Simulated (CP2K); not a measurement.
# Cyclopentadienide: bond lengths and angles

Cyclopentadienide (C₅H₅, charge −1), its geometry optimised with PBE in CP2K. Hydrogen atoms carry no label.

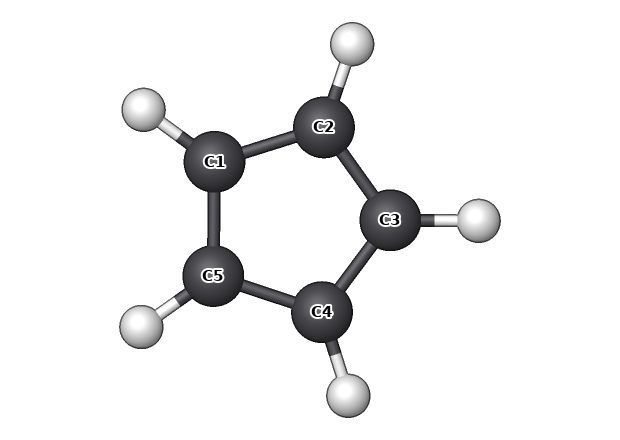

All atoms other than hydrogen lie in one plane, to within 0.01 Å. All five bonds without hydrogen measure 1.420 Å.

| bond | length (Å) |
| --- | --- |
| C1–C2 | 1.420 |
| C1–C5 | 1.420 |
| C2–C3 | 1.420 |
| C3–C4 | 1.420 |
| C4–C5 | 1.420 |

| angle | degrees |
| --- | --- |
| C2–C1–C5 | 108.0 |
| C1–C2–C3 | 108.0 |
| C2–C3–C4 | 108.0 |
| C3–C4–C5 | 108.0 |
| C1–C5–C4 | 108.0 |

The run (CP2K, relaxation, PBE, C5H5, 10 atoms, charge -1, basis TZV2P-MOLOPT) took 2.1 min on 2 threads of Arm Neoverse V2, shared host.
